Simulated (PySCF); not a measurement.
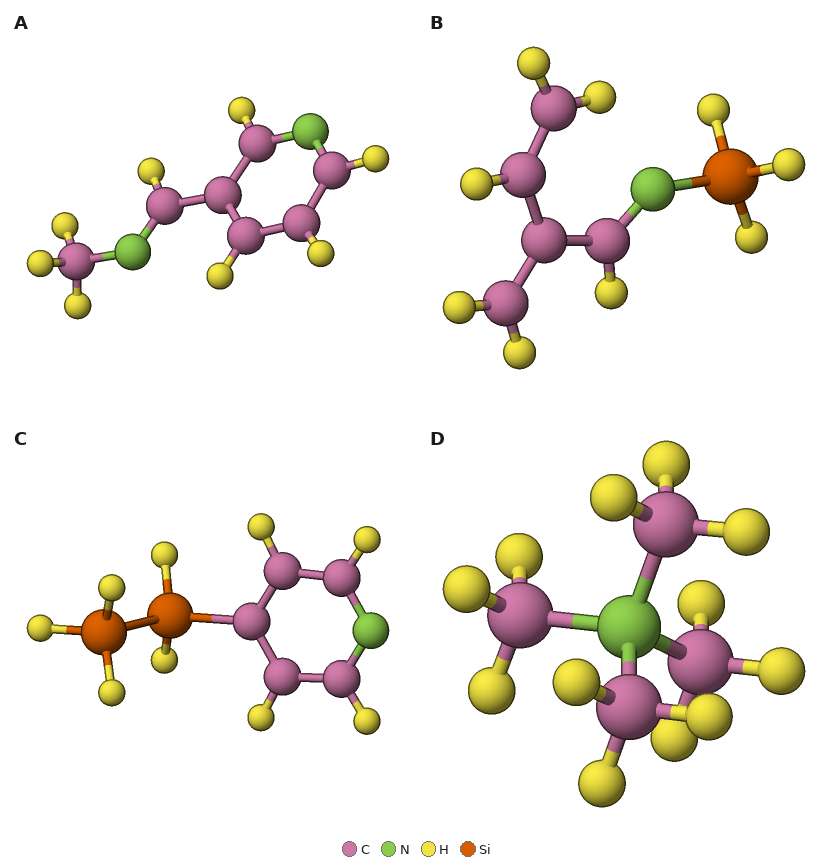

(Drawn from a calculation with PySCF.)

Question: Which panel belongs to which SMILES?
(1) C=CC(=C)/C=N/[SiH3]
(2) C[N+](C)(C)C
(3) [SiH3][SiH2]c1ccncc1
(4) C/N=C/c1cccnc1

Answer: A is (4), B is (1), C is (3), D is (2).

Cost: 4 timed runs behind this (inputs of 16 to 17 atoms) took 26 to 65 s of wall time each, on one thread (processor not recorded).
